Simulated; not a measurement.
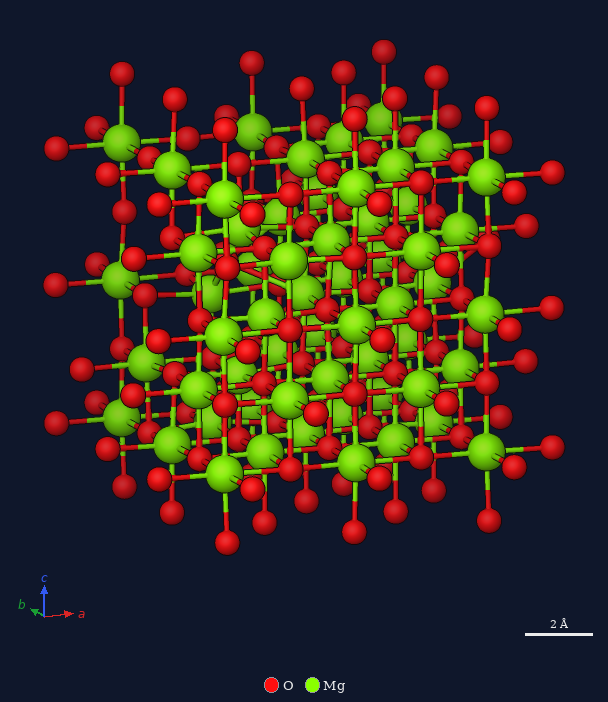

*The input geometry (ball-and-stick view of the cell of the calculation, seen slightly off an axis; bonded neighbours outside the cell are drawn too). An atom can appear more than once, as a periodic image.*

**Run report: Mg$_{32}$O$_{31}$ (charge +2), single-point calculation (part 1 of 2)**

- system: Mg$_{32}$O$_{31}$ (defect cell, 63 atoms in the cell, total charge +2)
- method: DFT, HSE06, PAW, plane waves (unnamed code)

What the program printed:
```
Pseudopotentials: kind: paw
Functional definition: HSE06
  parameter a = 0.25
  parameter omega = 0.11/bohr
  exchange = pbe_x - a*pbe_x_sr(omega) + a*exact_x_sr(omega)
  correlation = pbe_c
Crystal: 63 atoms, lattice volume = 598.823 Å³
Basis set: ecut = 420 eV, 11753 PW (Γ), exchange–correlation on 120×120×120 points (8 copies of the dense FFT grid, shifted against one another)
Bands: 315, of which v1, the nominal top of the filled ones, is band 252 counted from 1 (251 counted from 0)
Symmetry: 1 space group operations
k-points: 1
Non-local potential: O, projectors of the file, l = 0: 2, l = 1: 2, l = 2: 1
Non-local potential: Mg, projectors of the file, l = 0: 3, l = 1: 2, l = 2: 1
PAW form: soft (Blöchl's): semilocal exchange-correlation on the pseudo side does not see the compensation charge
PAW frozen core: O, regenerated for the run's functional, and the local potential with it (the file was generated under x = pbe(κ = 0.804, μ = 0.2195149727645171), c = pbe(β = 0.06672455060314922))
PAW frozen core: Mg, regenerated for the run's functional, and the local potential with it (the file was generated under x = pbe(κ = 0.804, μ = 0.2195149727645171), c = pbe(β = 0.06672455060314922))
PAW one-centre angular grid: O, 110 points (default); XC on 96 Gauss nodes
PAW one-centre angular grid: Mg, 110 points (default); XC on 96 Gauss nodes
Initial density: superposition of atomic densities (neutral atoms scaled as one to the charged cell's electrons: chi_scale 0, normalization atom), corrected by the library's trained network
Initial wavefunctions: pseudopotential atomic-orbital guess
Functional: x = pbe(κ = 0.804, μ = 0.2195149727645171), c = pbe(β = 0.06672455060314922), warm-up for x = pbe(κ = 0.804, μ = 0.2195149727645171) + 0.25 (exact − pbe) at short range (hse, ω = 0.20786987370883472 Å⁻¹), c = pbe(β = 0.06672455060314922); HSE06 as pw.x's `hse` composes it (authors' and Libxc's form: `xc: wpbeh`)
SCF iter   1: F=—  HF=-79259.650982 eV  |F-HF|=—  |Δ(HF+E_count)|=         —  Δρ=1.27e-2  dr2=1.17e0  ethr=1.77e-3  ⟨swp⟩=17.0  Hψ=1444  notcnv=0
preconditioner: auto → none  [insulator: Δε(μ)=3.319 eV  Ē_g=15.555 eV  σ=0.010 eV  W_gap=1.00  n_scr=178 (ndim 8)  ℏωp=23.9 eV  f_vac=0.000  D(μ)=0.00/eV (n_scr^D=0)]
SCF iter   2: F=—  HF=-79259.253150 eV  |F-HF|=—  |Δ(HF+E_count)|=   3.98e-1  Δρ=5.19e-3  dr2=1.78e-1  ethr=2.32e-4  ⟨swp⟩=10.0  Hψ=798  notcnv=0  defer=3
iter 3 solved again at ethr=2.34e-6 eV; its pass at ethr=3.54e-5 eV (dr2=1.18e-2 eV) is discarded
SCF iter   3: F=—  HF=-79259.219040 eV  |F-HF|=—  |Δ(HF+E_count)|=   3.41e-2  Δρ=1.20e-3  dr2=1.16e-2  ethr=2.34e-6  ⟨swp⟩=9.0  Hψ=1624  notcnv=0  defer=11
SCF iter   4: F=-79259.217432 eV  HF=-79259.217525 eV  |F-HF|=9.27e-5  |Δ(HF+E_count)|=   1.52e-3  Δρ=3.76e-4  dr2=6.57e-4  ethr=2.31e-6  ⟨swp⟩=8.0  Hψ=905  notcnv=0  defer=17
SCF 1 stopped early in 4 iterations: F = -79259.217432 eV  dr2 = 6.57e-4
  greatest PAW one-centre occupation: 1.000 electrons in one spin orbital (limit 2), on the Mg atom at site 42 (counted from 0), in its partial waves of l = 1
Initial density: handed on by an earlier stage of this run
Initial wavefunctions: those handed on with the density
Functional: x = pbe(κ = 0.804, μ = 0.2195149727645171) + 0.25 (exact − pbe) at short range (hse, ω = 0.20786987370883472 Å⁻¹), c = pbe(β = 0.06672455060314922); HSE06 as pw.x's `hse` composes it (authors' and Libxc's form: `xc: wpbeh`)
Exchange kernel: α = 0.2500, screened, ω = 0.2079 Å⁻¹, Wigner–Seitz truncation, v(0) = 811.1727 eV·Å³, q-mesh 1×1×1, nearest image of the exchange supercell L = 8.43 Å, pair-density grid 45×45×45, without the augmentation charges, whose exchange is taken in its separable form (sized by the pseudopotential files, 60×60×60 at the most)
Frozen-core exchange: fock
SCF iter   1: F=—  HF=-79265.824957 eV  |F-HF|=—  |Δ(HF+E_count)|=         —  Δρ=7.90e-3  dr2=2.26e-1  ethr=1.30e-6  ⟨swp⟩=7.0  Hψ=1436  notcnv=0
preconditioner: auto → none  [insulator: Δε(μ)=4.882 eV  Ē_g=17.947 eV  σ=0.010 eV  W_gap=1.00  n_scr=178 (ndim 8)  ℏωp=23.9 eV  f_vac=0.005  D(μ)=0.00/eV (n_scr^D=0)]
SCF iter   2: F=—  HF=-79265.745617 eV  |F-HF|=—  |Δ(HF+E_count)|=   7.93e-2  Δρ=4.02e-3  dr2=5.89e-2  ethr=1.30e-6  ⟨swp⟩=5.0  Hψ=1048  notcnv=0
SCF iter   3: F=—  HF=-79265.737920 eV  |F-HF|=—  |Δ(HF+E_count)|=   7.70e-3  Δρ=2.31e-3  dr2=4.48e-2  ethr=1.30e-6  ⟨swp⟩=5.0  Hψ=1079  notcnv=0
SCF iter   4: F=—  HF=-79265.843326 eV  |F-HF|=—  |Δ(HF+E_count)|=   1.05e-1  Δρ=9.41e-4  dr2=6.14e-3  ethr=1.30e-6  ⟨swp⟩=6.0  Hψ=1110  notcnv=0
SCF iter   5: F=—  HF=-79265.841810 eV  |F-HF|=—  |Δ(HF+E_count)|=   1.52e-3  Δρ=1.45e-4  dr2=3.64e-4  ethr=1.10e-6  ⟨swp⟩=4.0  Hψ=706  notcnv=0
SCF iter   6: F=—  HF=-79265.844111 eV  |F-HF|=—  |Δ(HF+E_count)|=   2.30e-3  Δρ=4.20e-4  dr2=8.92e-4  ethr=1.52e-8  ⟨swp⟩=6.0  Hψ=1067  notcnv=0
SCF iter   7: F=-79265.843888 eV  HF=-79265.843894 eV  |F-HF|=6.26e-6  |Δ(HF+E_count)|=   2.17e-4  Δρ=3.86e-5  dr2=1.77e-5  ethr=1.52e-8  ⟨swp⟩=5.0  Hψ=717  notcnv=0
SCF 2 stopped early in 7 iterations: F = -79265.843888 eV  dr2 = 1.77e-5
  Residual-converged pass: ⟨swp⟩=4.0  Hψ=837  notcnv=0  max |occ|·‖R‖ = 6.2e-6 eV (tolerance 6.7e-6 eV)  dr2=1.78e-5  dr2_onsite=5.81e-7  max |Δocc| = 0.0e0
  greatest PAW one-centre occupation: 1.000 electrons in one spin orbital (limit 2), on the Mg atom at site 50 (counted from 0), in its partial waves of l = 1
hybrid outer 1: dexx = +1.158e-1 eV, tail = 5.67e-4 eV
SCF iter   1: F=—  HF=-79265.842032 eV  |F-HF|=—  |Δ(HF+E_count)|=         —  Δρ=6.05e-5  dr2=1.71e-5  ethr=5.62e-7  ⟨swp⟩=11.0  Hψ=746  notcnv=0
preconditioner: auto → none  [insulator: Δε(μ)=4.811 eV  Ē_g=17.932 eV  σ=0.010 eV  W_gap=1.00  n_scr=178 (ndim 8)  ℏωp=23.9 eV  f_vac=0.010  D(μ)=0.00/eV (n_scr^D=0)]
SCF iter   2: F=—  HF=-79265.842035 eV  |F-HF|=—  |Δ(HF+E_count)|=   2.18e-6  Δρ=1.80e-5  dr2=1.13e-6  ethr=3.24e-9  ⟨swp⟩=4.0  Hψ=902  notcnv=0
SCF iter   3: F=—  HF=-79265.842037 eV  |F-HF|=—  |Δ(HF+E_count)|=   2.39e-6  Δρ=1.42e-5  dr2=7.19e-7  ethr=1.49e-10  ⟨swp⟩=9.0  Hψ=975  notcnv=0  defer=5
SCF iter   4: F=—  HF=-79265.842037 eV  |F-HF|=—  |Δ(HF+E_count)|=   3.68e-8  Δρ=4.98e-6  dr2=6.22e-8  ethr=1.35e-10  ⟨swp⟩=6.0  Hψ=668  notcnv=0
SCF iter   5: F=-79265.842037 eV  HF=-79265.842037 eV  |F-HF|=7.28e-11  |Δ(HF+E_count)|=   2.56e-8  Δρ=1.73e-6  dr2=1.13e-8  ethr=1.15e-11  ⟨swp⟩=5.0  Hψ=707  notcnv=0
SCF 3 converged in 5 iterations: F = -79265.842037 eV  dr2 = 1.13e-8
  Residual-converged pass: ⟨swp⟩=3.0  Hψ=594  notcnv=0  max |occ|·‖R‖ = 2.4e-6 eV (tolerance 2.5e-6 eV)  dr2=1.14e-8  dr2_onsite=7.33e-10  max |Δocc| = 0.0e0
```

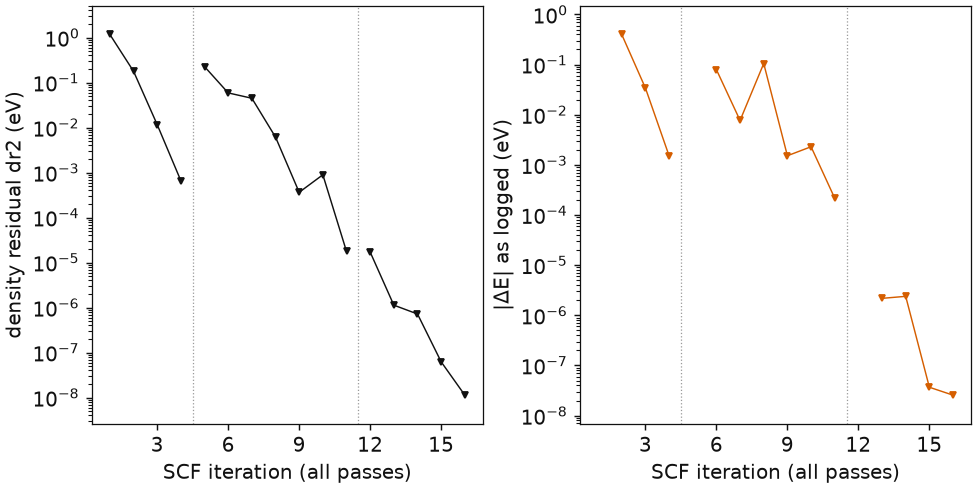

*Convergence of the self-consistent field: density residual dr2 and size of the energy change against the SCF iteration. The run starts with a semilocal functional; after that each stretch between dotted lines is one SCF of the hybrid functional between two exact rebuilds of the exchange operator by the outer loop. Early passes are stopped at a loose threshold.*

The passes take 4, 7 and 5 iterations.

```
hybrid outer 2: dexx = +2.438e-6 eV, tail = 9.83e-8 eV, Δε = 2.16e-3 eV (about 5.37e-5 eV left of the loop's levels), ΔF = 3.31e-3 eV/Å (tail 3.80e-4)
NSCF: frozen V_eff on 1 k-points
hybrid SCF converged: 2 outer / 12 inner (+4 warm-up), last move |dexx| = 2.44e-6 eV, tail = 9.83e-8 eV
Stability not checked: this state was not tested for a lower state beside it, because the functional holds exact exchange (a hybrid, or Hartree-Fock), whose exchange loop this test does not read (fock_operator; see scf.lower_state_search)
Free energy (F): -79265.842037 eV
Harris-Foulkes:  -79265.842037 eV  (|F-HF|=7.28e-11)
Internal energy: -79265.842037 eV  (E = F + TS)
E sigma→0 (E₀):  -79265.842037 eV
Fermi energy:    9.647649 eV
--- Per-component energies (eV) ---
  E_band       = -10927.567756
  E_kinetic    = 8017.921270
  E_local      = -52090.328537  (includes V_loc(G=0)·N_el)
  E_nonlocal   = 4465.626847
  E_hartree    = 18186.031911
  E_xc         = -2641.650347
  E_vxc        = -3353.923543  (∫ρ·V_xc dr)
  E_exx        = -2263.976893  (= α·E_x^exact, valence–valence)
  E_paw        = -12614.553691  (= ΣΔE_a)
  E_vpaw       = 188.948306  (= ΣTr[D̂ρ^β])
  E_aug_tail   = 0.077029  (compensation charges beyond the density's cutoff)
  E_ewald      = -40323.046948
  E_core_change = -1.942652  (= ΣΔE_core)
  E_smearing   = -0.000000  (= −TS)
  E_closure    = -0.000027  (closes the sum)
  E_deformation_potential = 36.312430  (in the stress; not in F)
  Σ components = -79265.842037   (vs F -79265.842037, Δ=0.00e0)
--- Forces (eV/Å), atoms counted from 1 ---
  atom   1  O     -0.00111323    -0.01554523    -0.01558770
  atom   2  O      0.00012862    -0.04057159     0.01851132
  atom   3  O      0.00004459     0.01863020    -0.04058973
  atom   4  O      0.00008787    -0.00173883    -0.00171208
  atom   5  O      0.00057546     0.00054309    -0.00279783
  atom   6  O      0.00067275    -0.00280101     0.00044468
  atom   7  O      0.00043342    -0.00942118    -0.00952276
  atom   8  O      0.01368904     0.00814467    -0.00752770
  atom   9  O      0.04525412     0.02270210     0.00729974
  atom  10  O      0.04531192    -0.00704435    -0.02368984
  atom  11  O     -0.02003716    -0.01213242     0.01851568
  atom  12  O     -0.01368719     0.00746371    -0.00822886
  atom  13  O     -0.04530090     0.02360201     0.00700790
  atom  14  O     -0.04515036    -0.00733860    -0.02271116
  atom  15  O      0.02000673    -0.01859184     0.01197429
  atom  16  O      0.01365328    -0.00759839     0.00815518
  atom  17  O      0.04521241    -0.02363670    -0.00709346
  atom  18  O      0.04517405     0.00733268     0.02275163
  atom  19  O     -0.01999897     0.01861649    -0.01214374
  atom  20  O     -0.01375573    -0.00818585     0.00752572
  atom  21  O     -0.04514865    -0.02271667    -0.00742934
  atom  22  O     -0.04530546     0.00708680     0.02359796
  atom  23  O      0.01998305     0.01205632    -0.01860725
  atom  24  O      0.00125012     0.01542066     0.01547431
  atom  25  O     -0.00005208     0.04049660    -0.01863851
  atom  26  O     -0.00010664    -0.01854160     0.04056384
  atom  27  O     -0.00005049     0.00003426     0.00002197
  atom  28  O     -0.00012611     0.00166514     0.00171361
  atom  29  O     -0.00068109    -0.00060534     0.00270474
  atom  30  O     -0.00071743     0.00279270    -0.00053849
  atom  31  O     -0.00051294     0.00940574     0.00930353
  atom  32  Mg    -0.00831106     0.00031091     0.00024979
  atom  33  Mg    -0.02582770    -0.01328254    -0.00283981
  atom  34  Mg    -0.02589341    -0.00293996    -0.01325737
  atom  35  Mg    -0.10587029     0.01896026     0.01904616
  atom  36  Mg     0.00793324    -0.00027371    -0.00036161
  atom  37  Mg     0.02610160    -0.01370123    -0.00283360
  atom  38  Mg     0.02604769    -0.00288475    -0.01355048
  atom  39  Mg     0.10673970     0.01891327     0.01890658
  atom  40  Mg    -0.00003712    -0.02185098     0.02196603
  atom  41  Mg     0.00031545    -0.16874361    -0.00013558
  atom  42  Mg    -0.00026386     0.00019294     0.16871424
  atom  43  Mg    -0.00000986    -0.03238532     0.03230345
  atom  44  Mg     0.00002102     0.00229756    -0.00220730
  atom  45  Mg     0.00008687     0.00197889     0.00120985
  atom  46  Mg    -0.00016211    -0.00119398    -0.00197722
  atom  47  Mg     0.00002616    -0.01234789     0.01241475
  atom  48  Mg    -0.00005126     0.02196085    -0.02185069
  atom  49  Mg    -0.00025382     0.16871297     0.00024712
  atom  50  Mg     0.00030212    -0.00024927    -0.16874685
  atom  51  Mg     0.00011097     0.03227383    -0.03240928
  atom  52  Mg     0.00003529    -0.00211710     0.00229087
  atom  53  Mg    -0.00015013    -0.00193978    -0.00113988
  atom  54  Mg     0.00015157     0.00107786     0.00199291
  atom  55  Mg     0.00006799     0.01235078    -0.01227291
  atom  56  Mg    -0.00789932     0.00039307     0.00043373
  atom  57  Mg    -0.02603750     0.01379528     0.00287945
  atom  58  Mg    -0.02589428     0.00291258     0.01377014
  atom  59  Mg    -0.10678558    -0.01884671    -0.01877439
  atom  60  Mg     0.00832167    -0.00014311    -0.00015517
  atom  61  Mg     0.02578829     0.01333539     0.00290128
  atom  62  Mg     0.02580345     0.00283685     0.01335033
  atom  63  Mg     0.10591612    -0.01898824    -0.01889955
  max |Σ_I F_I| component: 6.13e-5 eV/Å
```

Timing: the HSE06 single point behind this (63 atoms in its input) needed 32 s of wall time on one NVIDIA H100 GPU, with 4 threads of AMD EPYC 7R13. Launch command: `dft run in.yaml --threads 4 --pin off --max-ram 42750MiB --runs-dir r --events-out ev --progress --plain --backend cuda --devices 0, --max-vram 37GiB`. The host was shared, so the time is rough. The unnamed code was a development build.
